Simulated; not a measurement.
## Run report: SiCl2OF, single-point calculation

The run: single-point calculation of SiCl2OF, multiplicity 2. Method and program: r2SCAN0/cc-pVDZ, UKS.

A bond length was changed on purpose from its optimised value. The run did not end well.

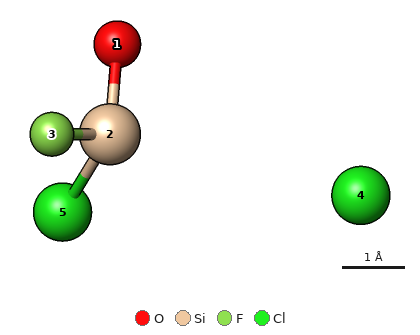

**Figure 1.** The structure as given in the input (ball-and-stick view, seen at a tilt; atoms are numbered from 1 in the order of the input). Sticks are drawn by distance; a stretched bond gets none, so the picture shows separate pieces. Bond lengths as drawn: Cl–Si 2.01 Å, F–Si 1.57 Å and O–Si 1.64 Å.

### Input
```yaml
crystal:
  periodic: [false, false, false]
  atoms:
    - {symbol: O, position_ang: [2.513923, -0.186698, 2.151484]}
    - {symbol: Si, position_ang: [1.310723, 0.896902, 1.872384]}
    - {symbol: F, position_ang: [0.364223, 1.109702, 3.111584]}
    - {symbol: Cl, position_ang: [-1.088600, -0.815800, -1.428500]}
    - {symbol: Cl, position_ang: [2.184423, 2.659202, 1.453484]}
basis:
  gaussian: {orbitals: cc-pVDZ}
output: {orbitals: {seedname: orbitals}}
accuracy: high
magnetization: {spin_polarized: true, initial_magnetization: 1}
hamiltonian: {xc: {name: r2SCAN0}}
```

Hardware: 1 thread of Arm Neoverse V1, 24 GiB of memory available, shared host.

Launched with:
```bash
dft run molecule.yaml --threads 1 --pin off --max-ram 3480MiB --events-out events.jsonl --progress --plain --runs-dir runs
```

### What the program printed
```
Functional definition: r2SCAN0
  name "r2SCAN0"
  parameter a = 0.25
  parameter k0 = 0.174
  parameter k1 = 0.065
  parameter a1 = 4.9479
  exchange = (1 - a)*r2scan_x(k0 = k0, k1 = k1, a1 = a1) + a*exact_x
  correlation = r2scan_c
1680 factors; integrals over basis functions are off by at most 3.3e-9 eV
mean field evaluation 1: about -37672.1254 eV, gradient 4.5e1 eV
mean field evaluation 2: about -37579.4806 eV, gradient 1.2e2 eV
mean field evaluation 4: about -37680.3422 eV, gradient 1.1e1 eV
mean field evaluation 8: about -37680.7544 eV, gradient 6.7e-1 eV
mean field evaluation 16: about -37680.8857 eV, gradient 2.9e-2 eV
mean field evaluation 32: about -37680.9927 eV, gradient 8.4e-4 eV
```

### What the run reported

```tsv
quantity	value
outcome	stopped at the time limit
wall time	3 min
peak memory	0.61 GiB
```

The run was cut off by its time limit, so the output is incomplete.
